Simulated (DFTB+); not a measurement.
Energy and gradient calculation of C4H4OSi

- system: C4H4OSi, SMILES C#CC([SiH3])=C=O
- method: GFN1-xTB, R-SCC, dispersion built in (DFTB+ 25.1)

The geometry comes from this level: GFN2-xTB.

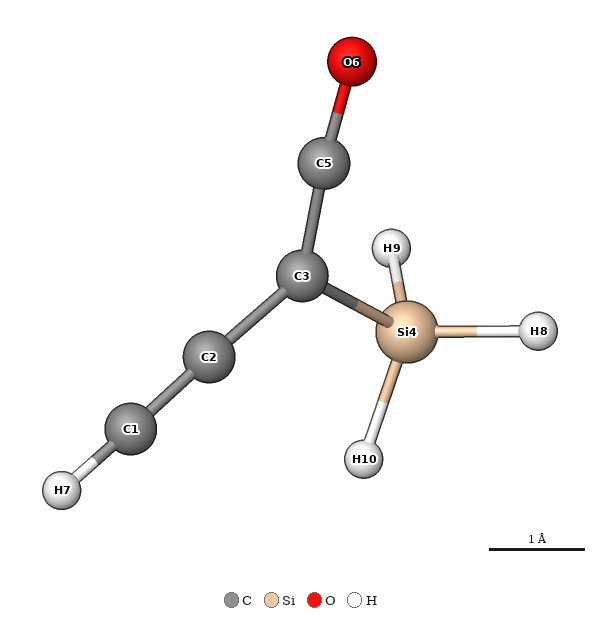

The structure as given in the input (ball-and-stick view, seen at a tilt; atoms are numbered from 1 in the order of the input).

Input (dftb_in.hsd)
```
Geometry = GenFormat {
  <<< "geo.gen"
}

Hamiltonian = xTB {
  Method = "GFN1-xTB"
  SCCTolerance = 0.001
}

Analysis = {
  PrintForces = Yes
}

Options = {
  WriteResultsTag = Yes
}

ParserOptions = {
  ParserVersion = 14
}
```

File geo.gen
```
10 C
C Si O H
   1  1      2.035500      0.706940     -1.338890
   2  1      1.046040      0.626090     -0.665010
   3  1     -0.110650      0.478990      0.121460
   4  2     -0.800500     -1.267370      0.439990
   5  1     -0.768910      1.457160      0.657350
   6  3     -1.439730      2.247930      1.186650
   7  4      2.898890      0.799760     -1.925040
   8  4     -2.161730     -1.354800     -0.092170
   9  4     -0.808730     -1.529240      1.880370
  10  4      0.109810     -2.165470     -0.264710
```

Hardware: 1 thread of Intel Xeon @ 2.50GHz (Skylake/Cascade Lake), 192 GiB of memory available, shared host.

Launch command:
```bash
dftb+ > dftb.out
```

The program's output
```
|  DFTB+ development version (commit: a23bfb2)

Reading input file 'dftb_in.hsd'
Parser version: 14

--------------------------------------------------------------------------------

Processed input in HSD format written to 'dftb_pin.hsd'

Starting initialization...
--------------------------------------------------------------------------------
OpenMP threads:              1
Chosen random seed:          373777858
Current stacksize:           unlimited
Mode:                        Static calculation
Self consistent charges:     Yes
SCC-tolerance:                 0.100000E-02
Max. scc iterations:                    100
Shell resolved Hubbard:      Yes
Spin polarisation:           No
Nr. of up electrons:            15.000000
Nr. of down electrons:          15.000000
Periodic boundaries:         No
Electronic solver:           Relatively robust
Mixer:                       Broyden mixer
Mixing parameter:                  0.200000
Nr. of chrg. vec. in memory:            100
Max. SCC-cycles:                        100
tblite library version:      0.3.0
-> parametrization:          GFN1-xTB
-> repulsion:                Yes
-> dispersion:               Yes
-> halogen bonding:          Yes
-> electrostatics:           Yes
   -> isotropic:             Yes
   -> anisotropic:           No
   -> third-order:           Yes
Electronic temperature:              0.950045E-03 H      0.258520E-01 eV
Initial charges:             Set automatically (system chrg:   0.000E+00)
Included shells:             C:  s, p
                            Si:  s, p, d
                             O:  s, p
                             H:  s, s2
Extra options:
                             Mulliken analysis
                             Force calculation
Force type                   original

--------------------------------------------------------------------------------

***  Geometry step: 0

 iSCC Total electronic   Diff electronic      SCC error
    1   -0.17159391E+02    0.00000000E+00    0.12491942E+01
    2   -0.17320158E+02   -0.17159391E+02    0.96345901E+00
    3   -0.17309630E+02   -0.16076737E+00    0.83258507E+00
    4   -0.17364242E+02    0.10528683E-01    0.30676234E+00
    5   -0.17376144E+02   -0.54612041E-01    0.11336182E+00
    6   -0.17378936E+02   -0.11901826E-01    0.45107634E-01
    7   -0.17379316E+02   -0.27921339E-02    0.14909460E-01
    8   -0.17379355E+02   -0.38007877E-03    0.14032807E-02
    9   -0.17379355E+02   -0.39390114E-04    0.21019894E-02
   10   -0.17379355E+02   -0.28893098E-07    0.14436721E-02
   11   -0.17379356E+02   -0.16707878E-06    0.64171414E-03

Total Energy:                      -17.0704182742 H         -464.5097 eV
Extrapolated to 0K:                -17.0704182742 H         -464.5097 eV
Total Mermin free energy:          -17.0704182742 H         -464.5097 eV
Force related energy:              -17.0704182742 H         -464.5097 eV

--------------------------------------------------------------------------------
--------------------------------------------------------------------------------
SCC                                    +       0.01 ( 61.7%)       0.01 ( 63.6%)
--------------------------------------------------------------------------------
Missing                                +       0.01 ( 38.3%)       0.01 ( 36.4%)
Total                                  =       0.02 (100.0%)       0.02 (100.0%)
--------------------------------------------------------------------------------
```

File detailed.out
```
Fermi distribution function

Calculation with static geometry

********************************************************************************
 iSCC Total electronic   Diff electronic      SCC error
   11   -0.17379356E+02   -0.16707878E-06    0.64171414E-03
********************************************************************************

 Total charge:    -0.00000000

 Atomic gross charges (e)
 Atom           Charge
    1      -0.11733399
    2       0.01927779
    3      -0.18615926
    4       0.31049811
    5       0.45996770
    6      -0.38028235
    7       0.06712202
    8      -0.05929390
    9      -0.05922732
   10      -0.05456880

Nr. of electrons (up):     30.00000000
Atom populations (up)
 Atom       Population
    1       4.11733399
    2       3.98072221
    3       4.18615926
    4       3.68950189
    5       3.54003230
    6       6.38028235
    7       0.93287798
    8       1.05929390
    9       1.05922732
   10       1.05456880

l-shell populations (up)
 Atom Sh.   l       Population
    1   1   0       1.08232327
    1   2   1       3.03501072
    2   1   0       1.07519723
    2   2   1       2.90552498
    3   1   0       1.04872870
    3   2   1       3.13743056
    4   1   0       1.31309227
    4   2   1       1.82980522
    4   3   2       0.54660440
    5   1   0       1.05244389
    5   2   1       2.48758841
    6   1   0       1.72775516
    6   2   1       4.65252719
    7   1   0       0.93232121
    7   2   0       0.00055677
    8   1   0       1.06205022
    8   2   0      -0.00275632
    9   1   0       1.06198256
    9   2   0      -0.00275524
   10   1   0       1.05780355
   10   2   0      -0.00323476

Orbital populations (up)
 Atom Sh.   l   m       Population  Label
    1   1   0   0       1.08232327  s
    1   2   1  -1       1.02362692  p_y
    1   2   1   0       1.02389738  p_z
    1   2   1   1       0.98748642  p_x
    2   1   0   0       1.07519723  s
    2   2   1  -1       0.99781934  p_y
    2   2   1   0       0.97303643  p_z
    2   2   1   1       0.93466922  p_x
    3   1   0   0       1.04872870  s
    3   2   1  -1       1.00818654  p_y
    3   2   1   0       1.10985050  p_z
    3   2   1   1       1.01939351  p_x
    4   1   0   0       1.31309227  s
    4   2   1  -1       0.50815583  p_y
    4   2   1   0       0.66850147  p_z
    4   2   1   1       0.65314792  p_x
    4   3   2  -2       0.12863019  d_xy
    4   3   2  -1       0.07197208  d_yz
    4   3   2   0       0.12721729  d_z2
    4   3   2   1       0.10268247  d_xz
    4   3   2   2       0.11610237  d_x2-y2
    5   1   0   0       1.05244389  s
    5   2   1  -1       0.77277372  p_y
    5   2   1   0       0.88284800  p_z
    5   2   1   1       0.83196670  p_x
    6   1   0   0       1.72775516  s
    6   2   1  -1       1.49938344  p_y
    6   2   1   0       1.60705984  p_z
    6   2   1   1       1.54608391  p_x
    7   1   0   0       0.93232121  s
    7   2   0   0       0.00055677  s2
    8   1   0   0       1.06205022  s
    8   2   0   0      -0.00275632  s2
    9   1   0   0       1.06198256  s
    9   2   0   0      -0.00275524  s2
   10   1   0   0       1.05780355  s
   10   2   0   0      -0.00323476  s2

Fermi level:                        -0.3576363475 H           -9.7318 eV
Band energy:                       -17.4563401579 H         -475.0112 eV
TS:                                  0.0000000000 H            0.0000 eV
Band free energy (E-TS):           -17.4563401579 H         -475.0112 eV
Extrapolated E(0K):                -17.4563401579 H         -475.0112 eV
Input / Output electrons (q):     30.0000000000     30.0000000000

Energy H0:                         -17.4183533801 H         -473.9775 eV
Energy SCC:                          0.0389977619 H            1.0612 eV
Total Electronic energy:           -17.3793556182 H         -472.9163 eV
Repulsive energy:                    0.3127705530 H            8.5109 eV
Halogen correction energy:           0.0000000000 H            0.0000 eV
Total energy:                      -17.0704182742 H         -464.5097 eV
Extrapolated to 0:                 -17.0704182742 H         -464.5097 eV
Total Mermin free energy:          -17.0704182742 H         -464.5097 eV
Force related energy:              -17.0704182742 H         -464.5097 eV

Non-constrained calculation

SCC converged

Total Forces
    1      0.000277981031     -0.000091200271     -0.000198196156
    2      0.006897133188     -0.000056595779     -0.004619297565
    3     -0.005785614468     -0.013311989402      0.002670544486
    4      0.000185073461      0.001208075814     -0.000058102533
    5     -0.013947572951      0.018652832426      0.011204831448
    6      0.006157160958     -0.007475988560     -0.004847078180
    7      0.005574004775      0.000756155834     -0.003811853845
    8      0.003946728268     -0.000839195359      0.001832984259
    9     -0.000322633104     -0.000296439456     -0.004375707762
   10     -0.002982261158      0.001454344754      0.002201875848

Maximal derivative component:        0.186528E-01 au

Dipole moment:    0.25019610   -0.65416962   -0.22961602 au
Dipole moment:    0.63593510   -1.66273344   -0.58362576 Debye
```

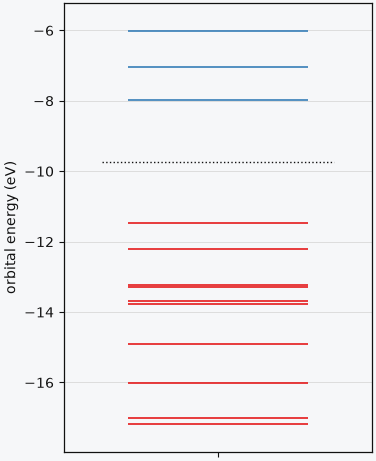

Orbital energies near the frontier; the dotted line parts filled from empty levels, and levels within 0.02 eV of each other stand side by side. Highest filled −11.48 eV, lowest empty −7.98 eV, 3.50 eV apart.

Summary

```json
{"quantity": "outcome", "value": "converged"}
{"quantity": "Mermin free energy", "value": "−17.070418 hartree"}
{"quantity": "basis functions", "value": "37"}
{"quantity": "largest force", "value": "1.329 eV/Å"}
{"quantity": "HOMO", "value": "−11.48 eV"}
{"quantity": "LUMO", "value": "−7.98 eV"}
{"quantity": "dipole moment", "value": "1.87 D"}
{"quantity": "peak memory", "value": "0.072 GiB"}
```

Remarks

Settings noted for this run: scf_conv. These settings are looser than, or depart from, a standard set-up, so the numbers are not reference values for this system.

Run time: the DFTB+ run behind this (10 atoms in its input) took 0.06 s of wall time on one thread of Intel Xeon Platinum 8259CL (Skylake/Cascade Lake). The machine was shared with other jobs.
